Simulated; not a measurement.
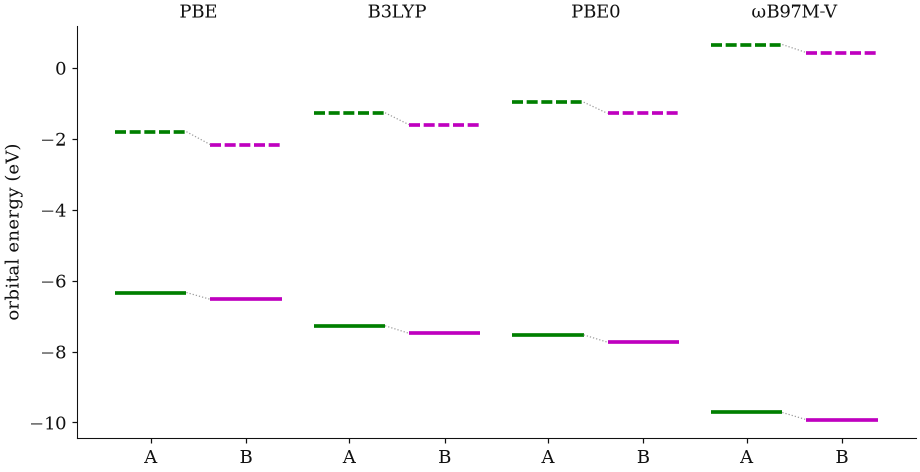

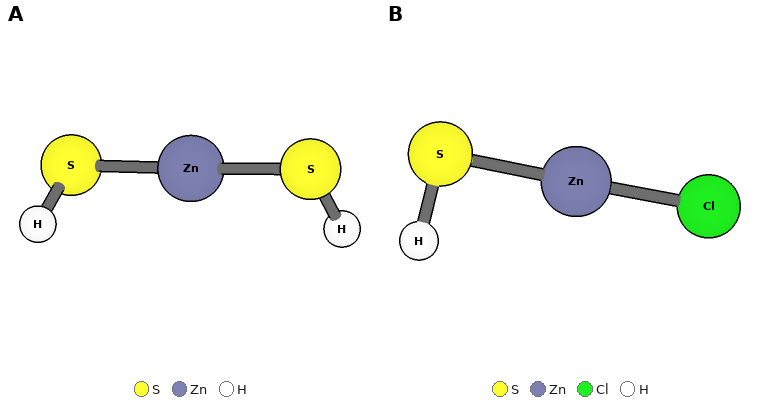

One change: A, ZnH₂S₂ (SMILES [SH][Zn][SH]), becomes B, ZnHSCl (SMILES [SH][Zn][Cl]). SH on Zn is replaced by Cl. HOMO (solid) and LUMO (dashed) computed in def2-TZVPP at PBE0-D4/def2-TZVP geometries, both minima by their frequencies, gas phase. Empty levels above zero depend strongly on the basis.

**What does the change do to HOMO and LUMO?**

PBE: the HOMO falls by 0.19 eV, the LUMO falls by 0.36 eV, and the separation goes from 4.53 to 4.36 eV. B3LYP: the HOMO falls by 0.21 eV, the LUMO falls by 0.33 eV, and the separation goes from 6.00 to 5.88 eV. PBE0: the HOMO falls by 0.21 eV, the LUMO falls by 0.32 eV, and the separation goes from 6.56 to 6.45 eV. ωB97M-V: the HOMO falls by 0.20 eV, the LUMO falls by 0.22 eV, and the separation goes from 10.37 to 10.35 eV.

**Do the functionals agree on the effect?**

They agree on the direction for both levels; the HOMO shift lies between −0.21 and −0.19 eV and the LUMO shift between −0.36 and −0.22 eV, while the separations themselves differ by up to 6.0 eV between functionals.
